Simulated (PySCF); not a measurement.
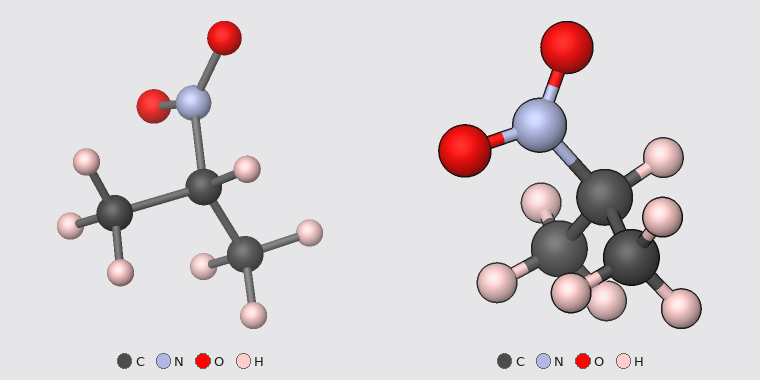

The same structure drawn twice, from different directions.

Computed geometry: PBE0-D3(BJ)/def2-SVP optimisation. No frequency run is at hand to confirm it as a minimum.

Count the atoms of each element.

C₃H₇NO₂, 13 atoms: 3 carbon, 7 hydrogen, 1 nitrogen and 2 oxygen.

Does it have rings?

It has no ring.

How many bonds of each kind are drawn?

7 C–H, 2 C–C, 2 N–O, 1 C–N.

What is its SMILES?

CC(C)[N+](=O)[O-]

More results for the same structure follow; atom numbers are the same in all pictures, views and colours differ.

Geometry

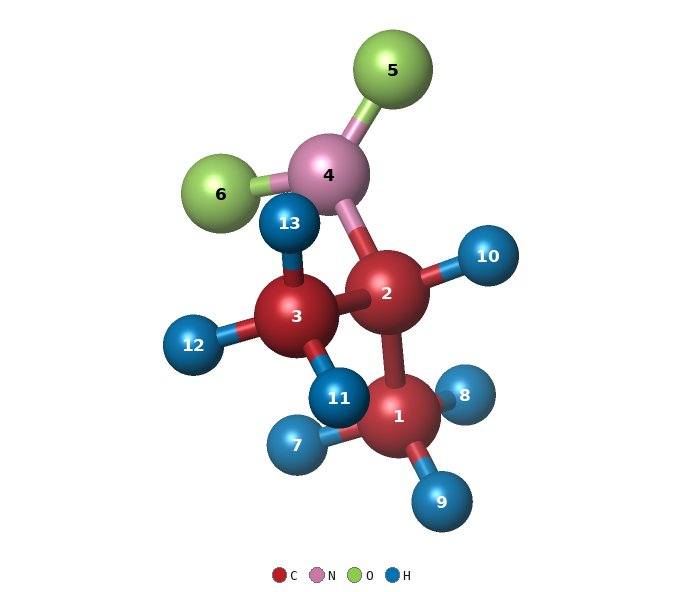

Atoms carry their numbers in the input. No frequency run is at hand to confirm it as a minimum.

Which atoms are bonded, and how long are the bonds?

```tsv
bond	length (Å)	order
C1–C2	1.515	single
C1–H7	1.099	single
C1–H8	1.100	single
C1–H9	1.099	single
C2–C3	1.517	single
C2–N4	1.512	single
C2–H10	1.098	single
C3–H11	1.099	single
C3–H12	1.100	single
C3–H13	1.100	single
N4–O5	1.208	delocalised
N4–O6	1.209	delocalised
```

Levels of theory compared

No frequency run is at hand to confirm it as a minimum. Program: PySCF 2.14.0.

At this fixed geometry, give HOMO energy (eV) at these levels: PBE0/6-311+G(2d,p); PBE0/6-31G; PBE0/6-31G*; PBE0/STO-3G; PBE0/def2-SVP; PBE0/def2-TZVP.

```json
{"level": "PBE0/6-311+G(2d,p)", "HOMO energy (eV)": "−8.60"}
{"level": "PBE0/6-31G", "HOMO energy (eV)": "−8.39"}
{"level": "PBE0/6-31G*", "HOMO energy (eV)": "−8.21"}
{"level": "PBE0/STO-3G", "HOMO energy (eV)": "−4.39"}
{"level": "PBE0/def2-SVP", "HOMO energy (eV)": "−8.36"}
{"level": "PBE0/def2-TZVP", "HOMO energy (eV)": "−8.54"}
```

NMR shielding

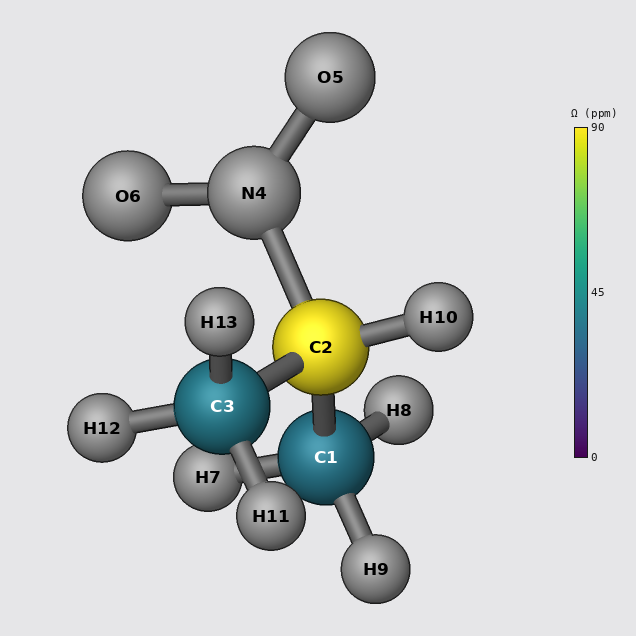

The C atoms are coloured by the span of their shielding tensor. No frequency run is at hand to confirm it as a minimum. Properties computed with GIAO PBE0/def2-TZVP NMR shielding, non-relativistic, gas phase (PySCF 2.14.0). Principal shieldings σ11 ≤ σ22 ≤ σ33, span Ω = σ33 − σ11, skew κ = 3(σiso − σ22)/Ω.

Which C atom has the most anisotropic shielding?

C2, with a span of 89 ppm.

Give the shielding tensors of the C atoms.

| atom | σ11 | σ22 | σ33 | σiso | Ω | κ |
| --- | --- | --- | --- | --- | --- | --- |
| C1 | 150.5 | 158.0 | 186.8 | 165.1 | 36.3 | 0.59 |
| C2 | 73.7 | 79.0 | 162.8 | 105.2 | 89.0 | 0.88 |
| C3 | 149.5 | 154.6 | 187.3 | 163.8 | 37.7 | 0.73 |

Shieldings and span in ppm.

Quadrupole coupling

No frequency run is at hand to confirm it as a minimum. Electric field gradients from the ground-state density, PBE0/6-31G* (PySCF 2.14.0), non-relativistic apart from any core potentials.

Give the largest field-gradient component, the quadrupole coupling constant and the asymmetry for 14N at N4 (Q = 20.44 mb), 17O at O5 (Q = −25.6 mb), 17O at O6 (Q = −25.6 mb).

```
atom  V_zz (a.u.)  e²qQ/h (MHz)     η
  N4       −0.324         −1.56  0.44
  O5       −2.229         13.41  0.50
  O6       −2.136         12.85  0.56
```

Wall time of the runs with 13 atoms in the input: PBE0/STO-3G NMR shielding, 3.1 s; PBE0/6-31G NMR shielding, 5.9 s; PBE0/6-31G* NMR shielding, 8 s; PBE0/def2-SVP NMR shielding, 9.7 s; PBE0/6-311+G(2d,p) NMR shielding, 21 s; PBE0/def2-TZVP NMR shielding, 26 s; PBE0-D3(BJ)/def2-SVP geometry optimisation, 36 s. They ran on one thread of Arm Neoverse V1. This isn't a like-for-like benchmark. The hosts were shared with other jobs, which can slow a run.
